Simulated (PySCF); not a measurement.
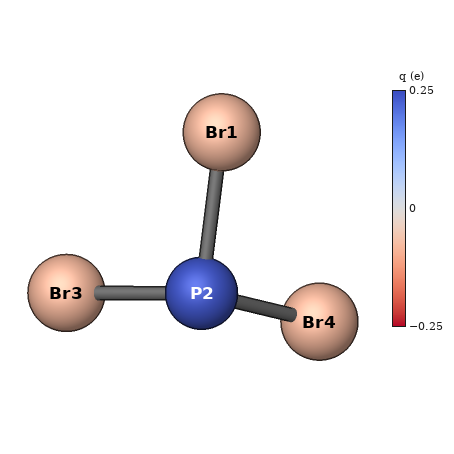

Atoms are coloured by their Hirshfeld charges. The computed structure is the end point of a PBE0-D3(BJ)/def2-SVP optimisation. No frequency run is at hand to confirm it as a minimum. Properties computed with PBE0/pcSseg-1 in chloroform (IEF-PCM) (PySCF 2.14.0).

Give the Hirshfeld charges atom by atom.

```tsv
atom	value (e)
Br1	−0.08
P2	0.24
Br3	−0.08
Br4	−0.08
```

Timing: the PBE0/pcSseg-1 NMR shielding run behind this (4 atoms in its input) took 14 s of wall time on one thread of Intel Xeon Platinum 8488C, with a peak memory of 0.98 GiB. The host was shared with other jobs.
